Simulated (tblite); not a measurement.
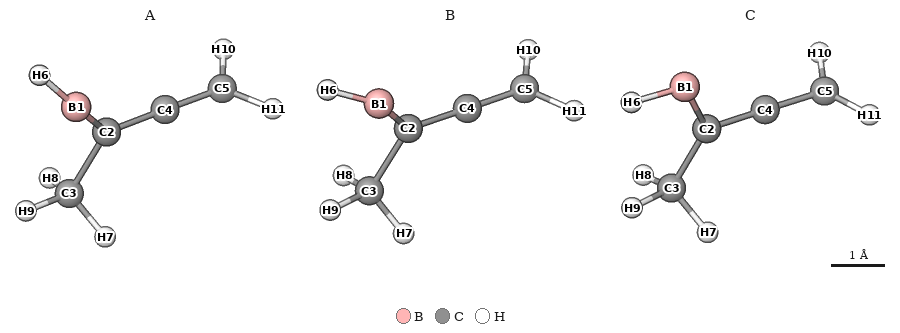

3 geometries from one relaxation of C4H6B (multiplicity 2), in shuffled order. A ball-and-stick model, seen from a free direction.

The calculation used GFN2-xTB geometry optimisation, gas phase in tblite. 

> Put them in the order of the run, from the start to the converged end.

C, B, A. They are steps 0, 15, 73, at +48.8 kJ/mol, +6.74 kJ/mol relative to the last. H6 moves most after the best rigid fit: 0.58 Å. By element the largest moves are H 0.58 Å, B 0.42 Å, C 0.11 Å. Near-neighbour distances that change, for instance: C2–C3 1.458 → 1.530 Å, B1–C2 1.526 → 1.454 Å, C5–H11 1.043 → 1.085 Å, B1–H6 1.190 → 1.148 Å. Among the angles between lasting bonds that change: C2–B1–H6 117.5° → 157.2°, H10–C5–H11 128.9° → 114.8°, B1–C2–C3 128.2° → 115.7°. Over 73 geometry steps the energy falls by 48.8 kJ/mol.

The GFN2-xTB geometry optimisation behind this (11 atoms in its input) took 0.47 s of wall time on one thread of AMD EPYC, with a peak memory of 0.18 GiB. The host was shared with other jobs, which can slow a run.
